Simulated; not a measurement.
# BGeC (quartet): trial inputs and their diagnosis

2 inputs are run for BGeC (quartet) as typed; the log has to tell whether the result can be used and what must change.

Method: the settings change from run to run; program: unnamed code, Gaussian basis.

26 further runs of the same task are left out: 12 that didn't finish, 14 set aside as unsound or not needed. Runs told in other sessions of the task aren't counted.

## (1) What is computed

The geometry is a PBE0/def2-TZVP stationary point (not a proven minimum). No spin-orbit coupling is included. The filled d shell of Ge may be among the frozen orbitals whatever the setting's name suggests.

3 atoms, charge 0, spin multiplicity 4.

Atoms are counted from 1 here; the program's logs count them from 0.

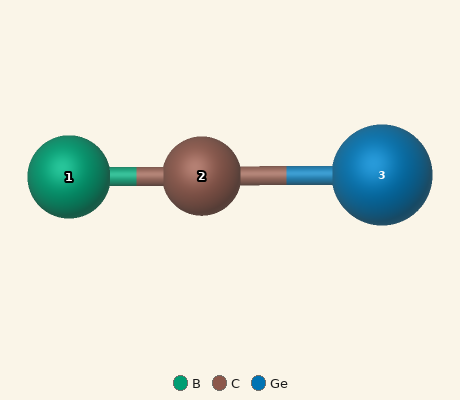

The structure; boron teal, carbon brown, germanium blue; atoms are numbered from 1 in the order of the file.

## (2) Attempt 1

in.yaml reads:

```yaml
crystal:
  periodic: [false, false, false]
  atoms:
    - {symbol: B, position_ang: [0.000000, 0.000000, 1.564300]}
    - {symbol: C, position_ang: [0.000000, 0.000000, 0.167100]}
    - {symbol: Ge, position_ang: [0.000000, 0.000000, -1.731400]}
basis:
  gaussian: {orbitals: cc-pVDZ}
magnetization: {spin_polarized: false, initial_magnetization: 3}
correlation: {method: fic_mrcisd_q, electrons: valence}
output: {forces: true}
```

Command:

```console
> dft run in.yaml --threads 1 --pin off --events-out ev --progress --plain --max-ram 2393MiB
```

What it wrote:

```text
Error: this correlation method needs an active space: name one as the reference
```

It took 0.03 s on 1 thread of Arm Neoverse V2, shared host.

What is wrong: The run was refused. This method needs an active space and has none. To mend it, add an active_space block.

## (3) Attempt 2

in.yaml reads:

```yaml
crystal:
  periodic: [false, false, false]
  atoms:
    - {symbol: B, position_ang: [0.000000, 0.000000, 1.564300]}
    - {symbol: C, position_ang: [0.000000, 0.000000, 0.167100]}
    - {symbol: Ge, position_ang: [0.000000, 0.000000, -1.731400]}
basis:
  gaussian: {orbitals: cc-pVDZ}
magnetization: {spin_polarized: false, initial_magnetization: 3}
hamiltonian: {xc: r2scan}
correlation: {active_space: {window: {electrons: 5, orbitals: 5}}}
```

The command is unchanged.

What it wrote:

```text
Error: invalid value for `correlation.active_space`: it starts from restricted Hartree–Fock orbitals; set hamiltonian.xc: hf without magnetization.spin_polarized
```

Run time: 0.03 s. Hardware: 1 thread of Arm Neoverse V2, shared host.

**Diagnosis.** The run was refused. An active space is asked on a functional's orbitals. Fix: start from Hartree-Fock.

## (4) How the runs ended

| attempt | level | ended | cause | time |
| --- | --- | --- | --- | --- |
| 1 | 'fic_mrcisd_q'/cc-pVDZ | refused | this method needs an active space and has none | 0.03 s |
| 2 | CASSCF(5,5)/cc-pVDZ | refused | an active space is asked on a functional's orbitals | 0.03 s |

2 refused.
